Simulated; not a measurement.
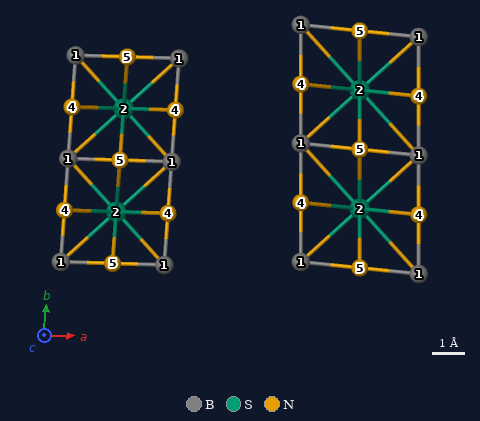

Two geometries of solid BSN$_{3}$ (a generated structure, set up in Cmmm) (coarse preliminary run), drawn at one scale. One is the start of a relaxation, the other its converged end. The picture is a ball-and-stick view of the cell of the calculation, repeated 1 × 2 × 1 with one cell outlined, seen along the c axis.

Computed with DFT PBE, scalar-relativistic, plane waves, PAW. Settings: plane-wave cutoff 420 eV; k-point mesh 4 × 4 × 6; occupations gaussian; smearing width 0.1 eV; collinear spin; cell and atoms relaxed; force threshold 0.04 eV/Å; at most 70 steps.

**Which of the two is the end point?**

The left one is the relaxed one. Over 11 accepted moves (15 points after the start) the energy falls by 268 meV per atom. All forces vanish by symmetry, so only the cell relaxes. The pressure goes from −28.02 to 0.01 GPa. The line search rejected the trial steps at points 5, 9 of the run. At 2 points the geometry stayed and the basis and grid were re-selected for the new cell (energy shift of 2.0 meV per atom at most each time). The atoms keep their places relative to the cell (all moves are under 0.005 Å). Cell: a = b 3.771 → 3.294 Å (−12.6 %), c 3.559 → 3.681 Å (+3.4 %), γ 95.9° → 87.6°. Volume −20.7 %. Among the contacts that change: N–S 2.799 → 2.281 Å, B–N 1.885 → 1.647 Å, N–S 2.527 → 2.377 Å, N–S 2.592 → 2.470 Å. Bond angles that change, for instance: N–B–N 95.9° → 87.6°, N–B–N 84.1° → 92.4°. The space group stays Cmmm (No. 65). The program noted that the starting moments weren't kept. The run may lie on a higher electronic state than the lowest, so the end point isn't shown to be the ground-state structure. Cost: 120 s on 1 thread of Intel(R) Xeon(R) Processor @ 2.70GHz (shared host), peak memory 0.39 GiB.

Limits of the set-up: the k-point mesh is coarse for a cell with partly filled bands.
